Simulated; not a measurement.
The actinium ion Ac⁺ in the configuration [Rn] 7s2. It is put inside a hard spherical wall of varying radius. Level of theory: scalar-relativistic Kohn-Sham, LDA (Slater exchange, VWN5 correlation), spin-polarised, spherical densities, point nucleus. Computed with the in-house radial solver. Wanted, and plotted below: the pressure on the wall (left axis) and the energy above the free species (right axis).

The pressure grows from 0.00088 GPa at 12 bohr through 1.6 GPa at 7 bohr to 8500 GPa at 2.5 bohr, and the energy above the free species from 0.00103 eV through 0.774 eV to 329.5 eV. The pressure is −dE/dV with V = 4πR³/3.

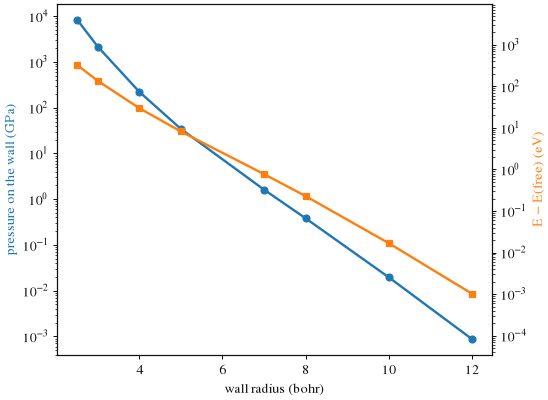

Timing: 11 timed runs behind this took 0.33 to 0.4 s of wall time each (median 0.37 s), on one thread (processor not recorded).
